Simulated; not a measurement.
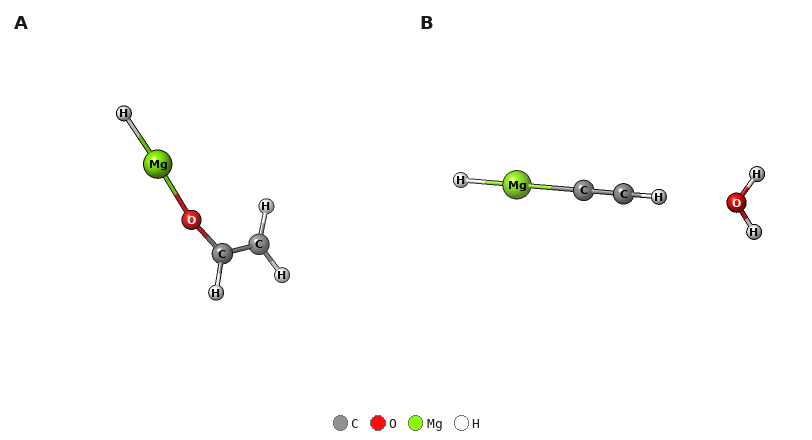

2 stationary structures of one formula. Geometries: PBE0-D4/def2-TZVP. Electronic energies: B3LYP-D4/def2-TZVPP, without zero-point energy. No frequency run is at hand to confirm each as a minimum. Each is one conformer, not always the lowest.

### Which is lowest in energy, and by how much?

A is lowest (Cs); B lies 2.035 eV above it.

Time and hardware: two timed runs behind this (B3LYP-D4/def2-TZVPP; inputs of 8 atoms) took 6.5 s of wall time each, on 2 threads of AMD EPYC 7571. The hosts were shared, so the times are rough. The program was a development build.
